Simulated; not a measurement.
# Metal on semiconductor: SiC/AlN/TiC

Is SiC/AlN/TiC a contact for electrons or for holes? The semiconductor is SiC zinc blende(111), undoped, with its far face capped by hydrogen, and the metal is TiC rock salt(111), with AlN wurtzite(0001) between them (whole bilayers). After relaxation the nearest pair at the metal is C–N at 2.32 Å, along the normal. The common net has a side of 3.097 Å, which strains the semiconductor by +0.0 %, the layer between by -1.1 % and the metal by +1.1 %, against typed lattice constants near PBE's. The first steps treat the bulk crystals alone.

Calculated with an electronic-structure code; PBE DFT, plane waves, PAW files, in the first sound run; inputs show where later runs differ.

## 1. Starting point

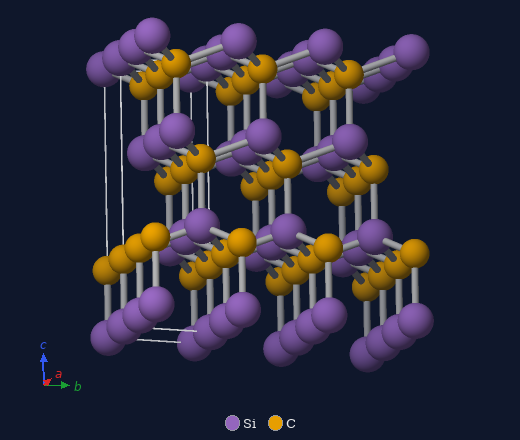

Start, viewed slightly off an axis; silicon purple, carbon orange. 3×3×1 cells are drawn. Bonds to atoms that aren't drawn are left out. Some periodic images of atoms are drawn too.

As a file:

```cif
data_structure
_symmetry_space_group_name_H-M 'F-43m'
_symmetry_Int_Tables_number 216
_cell_length_a 4.3799
_cell_length_b 4.3799
_cell_length_c 4.3799
_cell_angle_alpha 90.000
_cell_angle_beta 90.000
_cell_angle_gamma 90.000
_cell_volume 84.02
loop_
_atom_site_label
_atom_site_type_symbol
_atom_site_symmetry_multiplicity
_atom_site_Wyckoff_symbol
_atom_site_fract_x
_atom_site_fract_y
_atom_site_fract_z
_atom_site_occupancy
Si1 Si 4 a 0.00000 0.00000 0.00000 1
C1 C 4 c 0.25000 0.25000 0.25000 1
```

## 2. Layer spacing of the electrode, electrode SiC zinc blende(111)

The electrode is held to the junction's net and relaxed along the normal; its spacing is used for the ideal lead layers.

Contents of input.yaml:

```yaml
crystal:
  lattice:
    - [3.097, 0.0, 0.0]
    - [-1.5485, 2.6820806755, 0.0]
    - [0.0, 0.0, 7.5866014998]
  atoms:
    - { symbol: Si, position: [0.0, 0.0, 0.0] }
    - { symbol: C, position: [0.0, 0.0, 0.25] }
    - { symbol: Si, position: [0.3333333333, 0.6666666667, 0.3333333333] }
    - { symbol: C, position: [0.3333333333, 0.6666666667, 0.5833333333] }
    - { symbol: Si, position: [0.6666666667, 0.3333333333, 0.6666666667] }
    - { symbol: C, position: [0.6666666667, 0.3333333333, 0.9166666667] }
kpoints:
  mp_grid: { grid: [12, 12, 4] }
scf:
  occupations: { method: fermi_dirac, width: 0.1 }
  max_iter: 150
hamiltonian:
  xc: pbe
relax:
  f_tol: 0.01
  max_steps: 40
  cell: { fix: [a, b, angles] }
```

Launch:

```bash
$ dft run input.yaml --threads 4 --pin off --max-ram 12288MiB --backend cpu --events-out ev --progress --plain --runs-dir out
```

Numbers of over 12 decimals in the logs are rounded to 6 here.

What it wrote:

```text
Engine: dft, x86_64-unknown-linux-gnu
Pseudopotentials: kind: paw
Pseudopotential: Si, paw, valence charge 4, recommended cutoff 420 eV (normal), Si.paw
Pseudopotential: C, paw, valence charge 4, recommended cutoff 420 eV (normal), C.paw
Functional definition: PBE
  parameter kappa = 0.804
  parameter beta = 0.066725
  exchange = pbe_x(kappa = kappa, mu = beta*pi^2/3)
  correlation = pbe_c(beta = beta)
Crystal: 6 atoms, lattice volume = 63.017 Å³
Basis set: ecut = 420 eV, 1225 PW (Γ), exchange–correlation on 48×48×108 points (8 copies of the dense FFT grid, shifted against one another)
Bands: 18, of which v1, the nominal top of the filled ones, is band 12 counted from 1 (11 counted from 0)
Symmetry: 18 space group operations
Space group: R3m (ITA 160), of the structure as read, at distance tolerance 4.0e-5 Å
k-points: 69 of 576 (time reversal used)
Non-local potential: Si, projectors of the file, l = 0: 2, l = 1: 2, l = 2: 2
Non-local potential: C, projectors of the file, l = 0: 2, l = 1: 2, l = 2: 1
PAW form: soft (Blöchl's): semilocal exchange-correlation on the pseudo side does not see the compensation charge
PAW one-centre angular grid: Si, 110 points (default); XC on 64 Gauss nodes
PAW one-centre angular grid: C, 110 points (default); XC on 64 Gauss nodes
Initial density: superposition of atomic densities (neutral atoms: chi_scale 0, normalization atom), corrected by the library's trained network
Initial wavefunctions: pseudopotential atomic-orbital guess
Functional: x = pbe(κ = 0.804, μ = 0.219515), c = pbe(β = 0.066725)
SCF iter   1: F=—  HF=-2661.480582 eV  |F-HF|=—  |Δ(HF+E_count)|=         —  Δρ=2.38e-3  dr2=3.80e-3  ethr=1.77e-3  ⟨swp⟩=5.7  Hψ=7146  notcnv=0
preconditioner: auto → none  [insulator: Δε(μ)=1.348 eV  Ē_g=11.854 eV  σ=0.100 eV  W_gap=1.00  n_scr=4 (ndim 8)  ℏωp=22.9 eV  f_vac=0.000  D(μ)=0.00/eV (n_scr^D=0)  ε∞_Penn≈4.7]
SCF iter   2: F=—  HF=-2661.480515 eV  |F-HF|=—  |Δ(HF+E_count)|=   6.75e-5  Δρ=5.54e-4  dr2=5.85e-5  ethr=1.58e-5  ⟨swp⟩=2.3  Hψ=2588  notcnv=0
SCF iter   3: F=—  HF=-2661.480679 eV  |F-HF|=—  |Δ(HF+E_count)|=   1.64e-4  Δρ=2.58e-4  dr2=1.20e-5  ethr=2.44e-7  ⟨swp⟩=2.8  Hψ=1980  notcnv=0
iter 4 did not close the SCF: its close was put off for the readings that it lacked (scf_convergence_deferred on its scf_iter line)
SCF iter   4: F=-2661.480725 eV  HF=-2661.480725 eV  |F-HF|=1.88e-7  |Δ(HF+E_count)|=   4.61e-5  Δρ=1.36e-5  dr2=5.17e-8  ethr=5.01e-8  ⟨swp⟩=2.0  Hψ=1946  notcnv=0
iter 5 did not close the SCF: its close was put off for the readings that it lacked (scf_convergence_deferred on its scf_iter line)
SCF iter   5: F=-2661.480725 eV  HF=-2661.480725 eV  |F-HF|=7.41e-10  |Δ(HF+E_count)|=   2.12e-7  Δρ=1.49e-6  dr2=9.24e-10  ethr=2.16e-10  ⟨swp⟩=2.0  Hψ=1968  notcnv=0
SCF iter   6: F=-2661.480725 eV  HF=-2661.480725 eV  |F-HF|=2.86e-11  |Δ(HF+E_count)|=  8.76e-10  Δρ=2.40e-7  dr2=2.15e-11  ethr=3.85e-12  ⟨swp⟩=1.4  Hψ=3466  notcnv=0
SCF 1 converged in 6 iterations: F = -2661.480725 eV  dr2 = 2.15e-11
  greatest PAW one-centre occupation: 0.643 electrons in one spin orbital (limit 2), on the C atom at site 5 (counted from 0), in its partial waves of l = 0
relax step   1: F+E_penalty+E_count = -2661.48072521 eV  Δ(F+E_penalty+E_count) = +0.000e0 eV  max|allowed force component| = 6.019e-4 eV/Å  Δτ_max = 0.0000 Å  P = -0.028 GPa  Ω = 63.017 Å³  fix = [a, b, alpha, beta, gamma]  reactions: a -0.015, b -0.015 GPa  (6 SCF iters, dr2 threshold 1.00e-7 eV, accepted)
Crystal: 6 atoms, lattice volume = 63.013 Å³
Initial density: handed on by an earlier stage of this run
Initial wavefunctions: those handed on with the density
iter 1 solved again at ethr=1.37e-9 eV; its pass at ethr=3.10e-3 eV (dr2=3.29e-7 eV) is discarded
SCF iter   1: F=—  HF=-2661.480711 eV  |F-HF|=—  |Δ(HF+E_count)|=         —  Δρ=2.20e-5  dr2=3.34e-7  ethr=1.37e-9  ⟨swp⟩=2.6  Hψ=6856  notcnv=0
preconditioner: auto → none  [insulator: Δε(μ)=1.373 eV  Ē_g=11.864 eV  σ=0.100 eV  W_gap=1.00  n_scr=4 (ndim 8)  ℏωp=22.9 eV  f_vac=0.000  D(μ)=0.00/eV (n_scr^D=0)  ε∞_Penn≈4.7]
SCF iter   2: F=—  HF=-2661.480735 eV  |F-HF|=—  |Δ(HF+E_count)|=   2.39e-5  Δρ=5.92e-6  dr2=1.73e-8  ethr=1.37e-9  ⟨swp⟩=2.0  Hψ=2070  notcnv=0
iter 3 did not close the SCF: its close was put off for the readings that it lacked (scf_convergence_deferred on its scf_iter line)
SCF iter   3: F=-2661.480735 eV  HF=-2661.480735 eV  |F-HF|=8.55e-11  |Δ(HF+E_count)|=   4.46e-9  Δρ=1.91e-6  dr2=1.29e-9  ethr=7.19e-11  ⟨swp⟩=2.1  Hψ=2056  notcnv=0
iter 4 did not close the SCF: its close was put off for the readings that it lacked (scf_convergence_deferred on its scf_iter line)
SCF iter   4: F=-2661.480735 eV  HF=-2661.480735 eV  |F-HF|=1.64e-11  |Δ(HF+E_count)|=  4.00e-11  Δρ=3.09e-7  dr2=2.37e-11  ethr=5.39e-12  ⟨swp⟩=2.0  Hψ=2072  notcnv=0
iter 5 did not close the SCF: its close was put off for the readings that it lacked (scf_convergence_deferred on its scf_iter line)
SCF iter   5: F=-2661.480735 eV  HF=-2661.480735 eV  |F-HF|=9.09e-13  |Δ(HF+E_count)|=  1.96e-11  Δρ=2.92e-8  dr2=3.28e-13  ethr=1.00e-12  ⟨swp⟩=1.0  Hψ=1242  notcnv=0
iter 6 did not close the SCF: its close was put off for the readings that it lacked (scf_convergence_deferred on its scf_iter line)
SCF iter   6: F=-2661.480735 eV  HF=-2661.480735 eV  |F-HF|=1.36e-12  |Δ(HF+E_count)|=  1.36e-12  Δρ=5.76e-9  dr2=1.10e-14  ethr=1.00e-12  ⟨swp⟩=1.0  Hψ=1242  notcnv=0
SCF iter   7: F=-2661.480735 eV  HF=-2661.480735 eV  |F-HF|=9.09e-13  |Δ(HF+E_count)|=  4.55e-13  Δρ=1.24e-9  dr2=7.61e-16  ethr=1.00e-12  ⟨swp⟩=1.0  Hψ=2760  notcnv=0
SCF 2 converged in 7 iterations: F = -2661.480735 eV  dr2 = 7.61e-16
relax step   2: F+E_penalty+E_count = -2661.48073472 eV  Δ(F+E_penalty+E_count) = -9.504e-6 eV  max|allowed force component| = 1.022e-3 eV/Å  Δτ_max = 0.0000 Å  P = -0.011 GPa  Ω = 63.013 Å³  energy of the carried Pulay correction = +8.637e-6 eV  fix = [a, b, alpha, beta, gamma]  reactions: a -0.010, b -0.010 GPa  (7 SCF iters, dr2 threshold 7.10e-9 eV, accepted)
Initial wavefunctions: pseudopotential atomic-orbital guess (no wavefunctions were taken with the density)
iter 1 solved again at ethr=7.88e-8 eV; its pass at ethr=3.10e-3 eV (dr2=1.89e-5 eV) is discarded
SCF iter   1: F=—  HF=-2661.480711 eV  |F-HF|=—  |Δ(HF+E_count)|=         —  Δρ=4.10e-6  dr2=4.73e-9  ethr=7.88e-8  ⟨swp⟩=3.0  Hψ=10492  notcnv=0
eigensolver tolerance schedule: the retry pair's looser diagonalisation over-reported the residual by 3999.72 of it (diagonalisation noise at 0.11 of the residual, at the tolerance the schedule requests for it); recorded, not acted on — ethr = c·dr2/N_el stays at c = 1.0e-1
SCF iter   2: F=—  HF=-2661.480735 eV  |F-HF|=—  |Δ(HF+E_count)|=   2.39e-5  Δρ=2.24e-6  dr2=1.79e-9  ethr=1.97e-11  ⟨swp⟩=3.0  Hψ=2814  notcnv=0
SCF iter   3: F=—  HF=-2661.480735 eV  |F-HF|=—  |Δ(HF+E_count)|=  2.12e-10  Δρ=1.44e-6  dr2=6.54e-10  ethr=7.44e-12  ⟨swp⟩=1.0  Hψ=1242  notcnv=0
SCF iter   4: F=—  HF=-2661.480735 eV  |F-HF|=—  |Δ(HF+E_count)|=  4.32e-11  Δρ=9.20e-7  dr2=2.44e-10  ethr=2.72e-12  ⟨swp⟩=1.0  Hψ=1242  notcnv=0
SCF iter   5: F=—  HF=-2661.480735 eV  |F-HF|=—  |Δ(HF+E_count)|=  3.18e-12  Δρ=7.00e-7  dr2=1.37e-10  ethr=1.02e-12  ⟨swp⟩=1.0  Hψ=1242  notcnv=0
SCF iter   6: F=—  HF=-2661.480735 eV  |F-HF|=—  |Δ(HF+E_count)|=  1.36e-12  Δρ=5.38e-7  dr2=8.15e-11  ethr=1.00e-12  ⟨swp⟩=1.0  Hψ=1242  notcnv=0
iter 7 did not close the SCF: its close was put off for the readings that it lacked (scf_convergence_deferred on its scf_iter line)
SCF iter   7: F=-2661.480735 eV  HF=-2661.480735 eV  |F-HF|=3.18e-12  |Δ(HF+E_count)|=  1.82e-12  Δρ=2.87e-7  dr2=2.32e-11  ethr=1.00e-12  ⟨swp⟩=1.0  Hψ=1242  notcnv=0
iter 8 did not close the SCF: its close was put off for the readings that it lacked (scf_convergence_deferred on its scf_iter line)
SCF iter   8: F=-2661.480735 eV  HF=-2661.480735 eV  |F-HF|=1.36e-12  |Δ(HF+E_count)|=  9.09e-13  Δρ=1.05e-7  dr2=3.07e-12  ethr=1.00e-12  ⟨swp⟩=1.0  Hψ=1242  notcnv=0
iter 9 did not close the SCF: its close was put off for the readings that it lacked (scf_convergence_deferred on its scf_iter line)
SCF iter   9: F=-2661.480735 eV  HF=-2661.480735 eV  |F-HF|=9.09e-13  |Δ(HF+E_count)|=  9.09e-13  Δρ=3.65e-8  dr2=3.66e-13  ethr=1.00e-12  ⟨swp⟩=1.0  Hψ=1242  notcnv=0
iter 10 did not close the SCF: its close was put off for the readings that it lacked (scf_convergence_deferred on its scf_iter line)
SCF iter  10: F=-2661.480735 eV  HF=-2661.480735 eV  |F-HF|=1.82e-12  |Δ(HF+E_count)|=  1.82e-12  Δρ=3.81e-10  dr2=8.70e-17  ethr=1.00e-12  ⟨swp⟩=1.0  Hψ=1242  notcnv=0
SCF iter  11: F=-2661.480735 eV  HF=-2661.480735 eV  |F-HF|=2.27e-12  |Δ(HF+E_count)|=  2.73e-12  Δρ=4.02e-10  dr2=8.27e-17  ethr=1.00e-12  ⟨swp⟩=1.0  Hψ=2766  notcnv=0
SCF 3 converged in 11 iterations: F = -2661.480735 eV  dr2 = 8.27e-17
relax step   3: F+E_penalty+E_count = -2661.48073472 eV  Δ(F+E_penalty+E_count) = -4.547e-13 eV  max|allowed force component| = 1.022e-3 eV/Å  Δτ_max = 0.0000 Å  P = -0.012 GPa  Ω = 63.013 Å³  fix = [a, b, alpha, beta, gamma]  reactions: a -0.011, b -0.011 GPa  stress off target by 1.37e-2 GPa on what of the cell is left free  SCF on the basis re-selected at this cell (its energy is not comparable with the rows above)  (11 SCF iters)
basis re-selected at this cell: Δ(F+E_penalty+E_count) = -4.547e-13 eV, ΔP = -0.000 GPa vs the last step (what re-selecting the basis moved, of the pressure what is left beyond the Pulay correction that the steps carried, after the strain that the cell walked since its last selection, with what the two solves' SCF thresholds leave and, on support functions, any second-order correction that the steps lacked; it is no  [...]
SCF converged after 11 iterations
Free energy (F): -2661.480735 eV
Harris-Foulkes:  -2661.480735 eV  (|F-HF|=2.27e-12)
Internal energy: -2661.480680 eV  (E = F + TS)
E sigma→0 (E₀):  -2661.480708 eV
Entropy (-TS):   -0.000054 eV (-0.009 meV/atom)
Fermi energy:    10.071551 eV
--- Per-component energies (eV) ---
  E_band       = 82.509951
  E_kinetic    = 404.742827
  E_local      = -315.956988  (includes V_loc(G=0)·N_el)
  E_nonlocal   = 154.990211
  E_hartree    = 96.611039
  E_xc         = -315.708293
  E_vxc        = -327.066085  (∫ρ·V_xc dr)
  E_paw        = -1836.062422  (= ΣΔE_a)
  E_vpaw       = -27.422126  (= ΣTr[D̂ρ^β])
  E_aug_tail   = 0.000034  (compensation charges beyond the density's cutoff)
  E_ewald      = -850.097088
  E_smearing   = -0.000054  (= −TS)
  E_closure    = -0.000000  (closes the sum)
  Σ components = -2661.480735   (vs F -2661.480735, Δ=0.00e0)
--- Forces (eV/Å), atoms counted from 1 ---
  atom   1  Si    -0.00000000    -0.00000000     0.00102225
  atom   2  C      0.00000000     0.00000000    -0.00102213
  atom   3  Si     0.00000000    -0.00000000     0.00102225
  atom   4  C      0.00000000     0.00000000    -0.00102213
  atom   5  Si    -0.00000000    -0.00000000     0.00102225
  atom   6  C      0.00000000     0.00000000    -0.00102213
  max |Σ_I F_I| component: 3.53e-7 eV/Å
--- Stress (GPa, compression-positive) ---
       -0.010601      -0.000000       0.000000
       -0.000000      -0.010601       0.000000
        0.000000       0.000000      -0.013740
  P = ⅓ Tr σ = -0.0116 GPa (-0.116 kbar)
--- Relaxed structure (2 steps of the walk, 2 accepted, 1 SCFs on fresh bases) ---
  F+E_penalty+E_count = -2661.48073472 eV   max|allowed force component| = 1.022e-3 eV/Å   (the final SCF, on the basis selected at the relaxed cell)
  cell:  # Å, volume = 63.0125 Å³
    - [3.097000, 0, 0]
    - [-1.548500, 2.682081, 0]
    - [0, 0, 7.586017]
  atoms:
    - { symbol: Si, position: [0, 0, -3.8737420140314935e-6] }
    - { symbol: C, position: [0, 0, 0.250004] }
    - { symbol: Si, position: [0.333333, 0.666667, 0.333329] }
    - { symbol: C, position: [0.333333, 0.666667, 0.583337] }
    - { symbol: Si, position: [0.666667, 0.333333, 0.666663] }
    - { symbol: C, position: [0.666667, 0.333333, 0.916671] }
```

Run time: 3.2 s. Hardware: 4 threads of Intel Xeon Platinum 8559C (Emerald Rapids), shared host; peak memory 0.47 GiB.

Little changed from the start: no atom moved by 0.005 Å and no cell edge by 0.1 %.

Numbers from this step:

| Item | Value |
| --- | --- |
| free energy | -2661.4807 eV |
| Fermi energy | 10.07 eV |
| pressure | -0.01165 GPa |

(Part 1 of 5 ends here.)

[Logs are printed without paths, hosts, clocks, repeated set-up lines and the standing remarks that a program may print on its own settings, such as how far it seeks lower states.]

[Hosts, paths, dates, database ids (printed as entryN), source tags and the programs' standing remarks are cut or masked in the printed files.]
